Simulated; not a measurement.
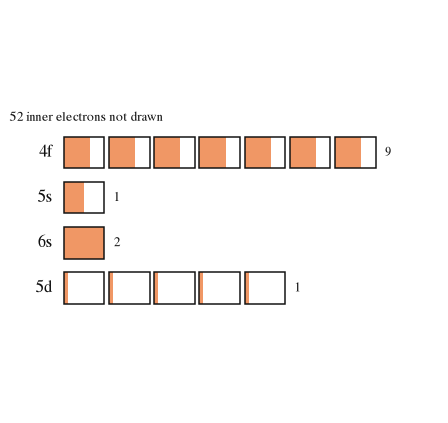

The outer shells as the input fills them: a box for each of the 2l + 1 orbitals, shaded by the share of the shell that is filled, with the electron count at the right.

# Tb: atomic calculation

System: Tb, configuration [Kr] 4d10 4f9 5s1 5p6 6s2 5d1.
Method: scalar-relativistic Kohn-Sham, SCAN, spin-polarised, spherical densities, finite nucleus (a radial solver).

## Input
```
Z 65
configuration [Kr] 4d10 4f9 5s1 5p6 6s2 5d1
relativity scalar-relativistic
functional scan,scan
spin polarised
nucleus finite rms 5.06 fm
c 137.035999084
```

Energies in input and log are in hartree, lengths in bohr (the nuclear radius in fm).

Hardware: 1 CPU thread, shared host.

## Output
```
1s      1   1.0000       -1908.45906607
2s      1   1.0000        -317.29715369
2p      1   3.0000        -281.81124547
3s      1   1.0000         -70.85839756
3p      1   3.0000         -59.83668504
3d      1   5.0000         -45.47777681
4s      1   1.0000         -14.37011994
4p      1   3.0000         -10.72420953
4d      1   5.0000          -5.71227671
4f      1   7.0000          -0.31768065
5s      1   1.0000          -1.93732609
5p      1   3.0000          -1.06838742
6s      1   1.0000          -0.16883102
5d      1   1.0000          -0.11229120
1s      2   1.0000       -1908.45352337
2s      2   1.0000        -317.28915962
2p      2   3.0000        -281.80383473
3s      2   1.0000         -70.77247197
3p      2   3.0000         -59.74700520
3d      2   5.0000         -45.40280170
4s      2   1.0000         -14.17205946
4p      2   3.0000         -10.52606153
4d      2   5.0000          -5.50667527
4f      2   2.0000          -0.11516504
5s      2   0.0000          -2.42954188
5p      2   3.0000          -0.95631968
6s      2   1.0000          -0.14625788
5d      2   0.0000          -0.38995619
Etot -11708.32347754687
Ekin 12600.258460818048
Encl -28604.077755931867
Eh 4552.552348686877
Exc -257.0565311199272
err 0.0008399916732511006
it 133
```

## Outcome

| quantity | value |
| --- | --- |
| outcome | not converged |
| total energy | −11708.3235 hartree |
| kinetic energy | 12600.2585 hartree |
| electron–nucleus energy | −28604.0778 hartree |
| Hartree energy | 4552.5523 hartree |
| exchange–correlation energy | −257.056531 hartree |
| SCF iterations | 133 |
| wall time | 2.4 s |

## What went wrong

The run did not meet its convergence test in 133 iterations, so its last values are not results.
